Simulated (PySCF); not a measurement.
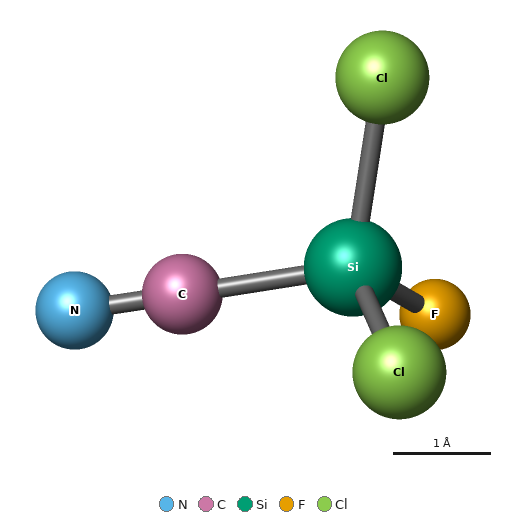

The structure (ball-and-stick view, seen at a tilt). Bond lengths as drawn: Cl–Si 2.01 Å, C–N 1.15 Å, C–Si 1.83 Å and F–Si 1.57 Å.

Property calculation of CCl2FNSi

CCl2FNSi, SMILES N#C[Si](F)(Cl)Cl, computed with wB97M-V/cc-pVTZ, RKS (PySCF 2.14.0).

The geometry comes from this level: PBE0-D4/def2-TZVP.

### The input (input.py)
```python
import numpy
from pyscf import gto, scf, dft, lo

molecule = gto.M(
    atom=[
    ('N', (1.752600, -1.361000, 1.114200)),
    ('C', (0.923100, -0.763300, 0.585900)),
    ('Si', (-0.381900, 0.210300, -0.249400)),
    ('F', (-1.471500, -0.801900, -0.758800)),
    ('Cl', (0.422900, 1.177100, -1.812500)),
    ('Cl', (-1.203100, 1.474700, 1.074300)),
],
    basis='cc-pvtz',
    verbose=3,
    max_memory=1860,
)

myscf = dft.RKS(molecule, xc='wb97m-v')
myscf.nlcgrids.level = 1
myscf.grids.level = 4
myscf.conv_tol = 1e-10
myscf.kernel()
if not myscf.converged:
    myscf = myscf.newton().run(myscf.mo_coeff, myscf.mo_occ)

energy = myscf.e_tot
print(f'total energy: {energy:.8f} hartree')
myscf.analyze()
quad = myscf.quad_moment()
occ = myscf.mo_coeff[:, myscf.mo_occ > 0]
iaos = lo.vec_lowdin(lo.iao.iao(molecule, occ), myscf.get_ovlp())
c = iaos.T @ myscf.get_ovlp() @ occ
pop_iao, q_iao = scf.hf.mulliken_pop(lo.iao.reference_mol(molecule), (c * myscf.mo_occ[myscf.mo_occ > 0]) @ c.T, numpy.eye(c.shape[0]), verbose=0)
print('IAO charges', numpy.round(q_iao, 4))
```

Machine: 1 thread of Arm Neoverse V2, 24 GiB of memory available, shared host.

Command:
```bash
OMP_NUM_THREADS=1 python input.py
```

### Output
```
converged SCF energy = -1402.78244151461
total energy: -1402.78244151 hartree
**** MO energy ****
MO #1   energy= -101.930088671552  occ= 2
MO #2   energy= -101.930068659656  occ= 2
MO #3   energy= -66.5702903030854  occ= 2
MO #4   energy= -24.946815806076   occ= 2
MO #5   energy= -14.545533663164   occ= 2
MO #6   energy= -10.3933428394166  occ= 2
MO #7   energy= -9.68944950390519  occ= 2
MO #8   energy= -9.68942695328713  occ= 2
MO #9   energy= -7.39194477937576  occ= 2
MO #10  energy= -7.39192149987911  occ= 2
MO #11  energy= -7.3871497246579   occ= 2
MO #12  energy= -7.38712795551936  occ= 2
MO #13  energy= -7.38705935915502  occ= 2
MO #14  energy= -7.38703881641088  occ= 2
MO #15  energy= -5.58437786481925  occ= 2
MO #16  energy= -3.89906483065313  occ= 2
MO #17  energy= -3.89900650486899  occ= 2
MO #18  energy= -3.89810204720864  occ= 2
MO #19  energy= -1.37772292885863  occ= 2
MO #20  energy= -1.06156090644206  occ= 2
MO #21  energy= -1.01279338044377  occ= 2
MO #22  energy= -0.986816786068243 occ= 2
MO #23  energy= -0.745961966595068 occ= 2
MO #24  energy= -0.658047886308468 occ= 2
MO #25  energy= -0.616279765366627 occ= 2
MO #26  energy= -0.61487488313694  occ= 2
MO #27  energy= -0.56787149236291  occ= 2
MO #28  energy= -0.538640438530567 occ= 2
MO #29  energy= -0.507973293800631 occ= 2
MO #30  energy= -0.496090908476646 occ= 2
MO #31  energy= -0.487552310782112 occ= 2
MO #32  energy= -0.482969750607588 occ= 2
MO #33  energy= -0.468190226133719 occ= 2
MO #34  energy= -0.463985663138861 occ= 2
MO #35  energy= -0.45614980336666  occ= 2
MO #36  energy= 0.0281584216488399 occ= 0
MO #37  energy= 0.0367752169102224 occ= 0
MO #38  energy= 0.0758105065810746 occ= 0
MO #39  energy= 0.133028286663655  occ= 0
MO #40  energy= 0.14768373060476   occ= 0
MO #41  energy= 0.165192983693705  occ= 0
MO #42  energy= 0.18171148024648   occ= 0
MO #43  energy= 0.1953200483787    occ= 0
MO #44  energy= 0.226384367112042  occ= 0
MO #45  energy= 0.254754275813024  occ= 0
MO #46  energy= 0.297001086262336  occ= 0
MO #47  energy= 0.321509543765021  occ= 0
MO #48  energy= 0.330220922426391  occ= 0
MO #49  energy= 0.355283885004055  occ= 0
MO #50  energy= 0.369747573477132  occ= 0
MO #51  energy= 0.375472188568323  occ= 0
MO #52  energy= 0.37878253838147   occ= 0
MO #53  energy= 0.421278578869743  occ= 0
MO #54  energy= 0.42798277128873   occ= 0
MO #55  energy= 0.452746603049592  occ= 0
MO #56  energy= 0.462905418641415  occ= 0
MO #57  energy= 0.468303248656736  occ= 0
MO #58  energy= 0.485684905291935  occ= 0
MO #59  energy= 0.488951054710211  occ= 0
MO #60  energy= 0.521495282112443  occ= 0
MO #61  energy= 0.538606020351825  occ= 0
MO #62  energy= 0.562791532928854  occ= 0
MO #63  energy= 0.591687488420613  occ= 0
MO #64  energy= 0.618398089171298  occ= 0
MO #65  energy= 0.630110092382072  occ= 0
MO #66  energy= 0.642357852906359  occ= 0
MO #67  energy= 0.646151226871434  occ= 0
MO #68  energy= 0.679457577118095  occ= 0
MO #69  energy= 0.682710851273876  occ= 0
MO #70  energy= 0.723421357472297  occ= 0
MO #71  energy= 0.745022484749899  occ= 0
MO #72  energy= 0.780736932524643  occ= 0
MO #73  energy= 0.789005063839384  occ= 0
MO #74  energy= 0.820025407162095  occ= 0
MO #75  energy= 0.873126026800709  occ= 0
MO #76  energy= 0.882386284655374  occ= 0
MO #77  energy= 0.913924830361964  occ= 0
MO #78  energy= 0.935042883128981  occ= 0
MO #79  energy= 0.973974635936106  occ= 0
MO #80  energy= 1.01582273032018   occ= 0
MO #81  energy= 1.03427961679883   occ= 0
MO #82  energy= 1.055979311212     occ= 0
MO #83  energy= 1.11031188661588   occ= 0
MO #84  energy= 1.12030397612096   occ= 0
MO #85  energy= 1.12896324182862   occ= 0
MO #86  energy= 1.13357884013127   occ= 0
MO #87  energy= 1.14467081392429   occ= 0
MO #88  energy= 1.21761021130412   occ= 0
MO #89  energy= 1.21796268006251   occ= 0
MO #90  energy= 1.25691225186823   occ= 0
MO #91  energy= 1.2710425678092    occ= 0
MO #92  energy= 1.34522455201475   occ= 0
MO #93  energy= 1.34538185593385   occ= 0
MO #94  energy= 1.40198926111407   occ= 0
MO #95  energy= 1.42703551774244   occ= 0
MO #96  energy= 1.44628537662647   occ= 0
MO #97  energy= 1.49565712314071   occ= 0
MO #98  energy= 1.50091843814113   occ= 0
MO #99  energy= 1.73555336840791   occ= 0
MO #100 energy= 1.8088200117086    occ= 0
MO #101 energy= 1.81216438075323   occ= 0
MO #102 energy= 1.91577537531739   occ= 0
MO #103 energy= 1.96722888492794   occ= 0
MO #104 energy= 1.98104484718253   occ= 0
MO #105 energy= 1.98196755676249   occ= 0
MO #106 energy= 1.99251807150186   occ= 0
MO #107 energy= 2.01618142588108   occ= 0
MO #108 energy= 2.03588477870962   occ= 0
MO #109 energy= 2.03602593005026   occ= 0
MO #110 energy= 2.05192331579449   occ= 0
MO #111 energy= 2.06356025015818   occ= 0
MO #112 energy= 2.07374544590625   occ= 0
MO #113 energy= 2.08148205245791   occ= 0
MO #114 energy= 2.09643401279245   occ= 0
MO #115 energy= 2.1034267384119    occ= 0
MO #116 energy= 2.12844898468598   occ= 0
MO #117 energy= 2.13237827944335   occ= 0
MO #118 energy= 2.1338392500426    occ= 0
MO #119 energy= 2.1362216181422    occ= 0
MO #120 energy= 2.19849358265177   occ= 0
MO #121 energy= 2.21388893650778   occ= 0
MO #122 energy= 2.23560735226939   occ= 0
MO #123 energy= 2.2701936940249    occ= 0
MO #124 energy= 2.27866201845126   occ= 0
MO #125 energy= 2.29966931329798   occ= 0
MO #126 energy= 2.31623154761981   occ= 0
MO #127 energy= 2.31656912959619   occ= 0
MO #128 energy= 2.33923850261745   occ= 0
MO #129 energy= 2.34790618719533   occ= 0
MO #130 energy= 2.35877998044401   occ= 0
MO #131 energy= 2.37649107016104   occ= 0
MO #132 energy= 2.43242909482296   occ= 0
MO #133 energy= 2.54706804828898   occ= 0
MO #134 energy= 2.56492566617311   occ= 0
MO #135 energy= 2.57958014783195   occ= 0
MO #136 energy= 2.59638208012163   occ= 0
MO #137 energy= 2.62388008555992   occ= 0
MO #138 energy= 2.66168336962721   occ= 0
MO #139 energy= 2.67794495164724   occ= 0
MO #140 energy= 2.71005317074967   occ= 0
MO #141 energy= 2.73403225818858   occ= 0
MO #142 energy= 2.81886432772332   occ= 0
MO #143 energy= 2.82101428858353   occ= 0
MO #144 energy= 2.92400410525965   occ= 0
MO #145 energy= 2.9760544528418    occ= 0
MO #146 energy= 2.99180669442512   occ= 0
MO #147 energy= 3.04887482474086   occ= 0
MO #148 energy= 3.05577785104817   occ= 0
MO #149 energy= 3.06589492319664   occ= 0
MO #150 energy= 3.08123378224894   occ= 0
MO #151 energy= 3.09837893872421   occ= 0
MO #152 energy= 3.32943318338792   occ= 0
MO #153 energy= 3.34376481147753   occ= 0
MO #154 energy= 3.35580354878389   occ= 0
MO #155 energy= 3.45038737335152   occ= 0
MO #156 energy= 3.56223064766108   occ= 0
MO #157 energy= 3.58210278375181   occ= 0
MO #158 energy= 3.59546802406042   occ= 0
MO #159 energy= 4.03662704169516   occ= 0
MO #160 energy= 4.03754423944027   occ= 0
MO #161 energy= 4.27576486003375   occ= 0
MO #162 energy= 4.55759735519978   occ= 0
MO #163 energy= 4.5585670104153    occ= 0
MO #164 energy= 4.61024707632048   occ= 0
MO #165 energy= 4.67080316492079   occ= 0
MO #166 energy= 4.67268249060687   occ= 0
MO #167 energy= 4.82288059496095   occ= 0
MO #168 energy= 4.83277418325479   occ= 0
MO #169 energy= 5.03543144413437   occ= 0
MO #170 energy= 5.03824555376938   occ= 0
MO #171 energy= 5.08056902947037   occ= 0
MO #172 energy= 5.18650290817346   occ= 0
MO #173 energy= 5.38207994210504   occ= 0
MO #174 energy= 5.65369547547197   occ= 0
MO #175 energy= 5.74256684626716   occ= 0
MO #176 energy= 5.74333282178679   occ= 0
MO #177 energy= 5.80619819007528   occ= 0
MO #178 energy= 6.87133287701881   occ= 0
MO #179 energy= 6.95168575236053   occ= 0
MO #180 energy= 6.9610995015211    occ= 0
MO #181 energy= 6.97320549307556   occ= 0
MO #182 energy= 6.99247905056008   occ= 0
MO #183 energy= 6.99303854121158   occ= 0
MO #184 energy= 7.01391010654984   occ= 0
MO #185 energy= 7.02547447064148   occ= 0
MO #186 energy= 8.43080736863349   occ= 0
MO #187 energy= 8.4380597054649    occ= 0
MO #188 energy= 8.71392611671524   occ= 0
MO #189 energy= 8.72441340569283   occ= 0
MO #190 energy= 8.85728071942062   occ= 0
MO #191 energy= 11.1414826415978   occ= 0
MO #192 energy= 14.9709640862526   occ= 0
 ** Mulliken atomic charges  **
charge of    0N =     -0.11687
charge of    1C =     -0.19155
charge of    2Si =      1.23665
charge of    3F =     -0.47076
charge of    4Cl =     -0.22876
charge of    5Cl =     -0.22871
Dipole moment(X, Y, Z, Debye): -1.29788,  1.63490, -0.89810
Traceless quadrupole moment (Debye*A):

IAO charges [-0.1398 -0.2125  1.3797 -0.5104 -0.2585 -0.2585]
```

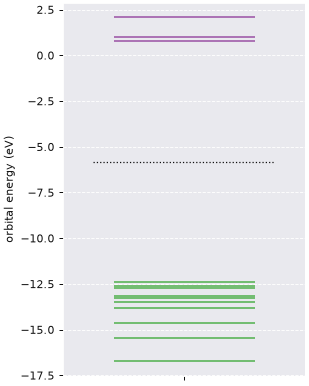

Orbital energies near the frontier; the dotted line parts filled from empty levels, and levels within 0.02 eV of each other stand side by side. Highest filled −12.41 eV, lowest empty 0.77 eV, 13.18 eV apart.

### Results in brief

| quantity | value |
| --- | --- |
| outcome | converged |
| total energy | −1402.782442 hartree |
| basis functions | 192 |
| HOMO | −12.41 eV |
| LUMO | 0.77 eV |
| dipole moment | 2.27 D |
| wall time | 3.9 min |
| peak memory | 1.8 GiB |
